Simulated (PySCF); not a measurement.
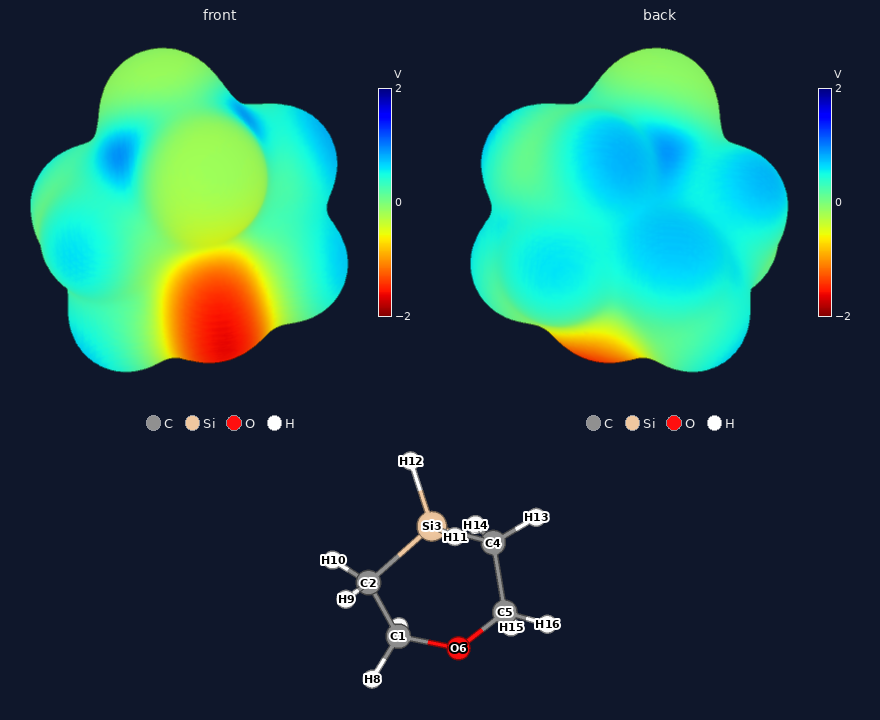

Figure 1: C₄H₁₀OSi (SMILES C1C[SiH2]CCO1). The electrostatic potential painted on the density surface at 0.002 e/bohr³, seen from the front and from behind; red is negative and blue positive. The bare structure is drawn below in the same view.

Geometry: PBE0-D3(BJ)/def2-SVP.

Computed with PySCF 2.14.0, PBE0/pcSseg-1, SCF density, gas phase, non-relativistic.

| atom | x (Å) | y (Å) | z (Å) |
| --- | --- | --- | --- |
| C | 0.9548 | 0.9896 | -0.6668 |
| C | 1.5927 | -0.0620 | 0.2507 |
| Si | 0.1877 | -1.0023 | 1.1100 |
| C | -1.2683 | -0.7700 | -0.0727 |
| C | -1.3936 | 0.7158 | -0.4446 |
| O | -0.2533 | 1.4852 | -0.1344 |
| H | 0.7816 | 0.5687 | -1.6772 |
| H | 1.6178 | 1.8595 | -0.7935 |
| H | 2.2303 | 0.4213 | 1.0082 |
| H | 2.2380 | -0.7495 | -0.3199 |
| H | -0.1040 | -0.4450 | 2.4656 |
| H | 0.5062 | -2.4568 | 1.2665 |
| H | -2.2116 | -1.1570 | 0.3421 |
| H | -1.0456 | -1.3883 | -0.9595 |
| H | -1.6360 | 0.8272 | -1.5210 |
| H | -2.2120 | 1.1815 | 0.1237 |

Question: Describe the electrostatic potential map.

Answer: The most negative region (about −1.6 V) lies over O6, the most positive (about +0.9 V) over Si3. O6 is a likely acceptor of a hydrogen bond.

Question: How polar is the molecule by this calculation?

Answer: Its dipole moment is 1.39 D.

Cost: the PBE0/pcSseg-1 NMR shielding run behind this (16 atoms in its input) took 34 s of wall time on one thread of Arm Neoverse N1, with a peak memory of 0.93 GiB. The host was shared with other jobs.
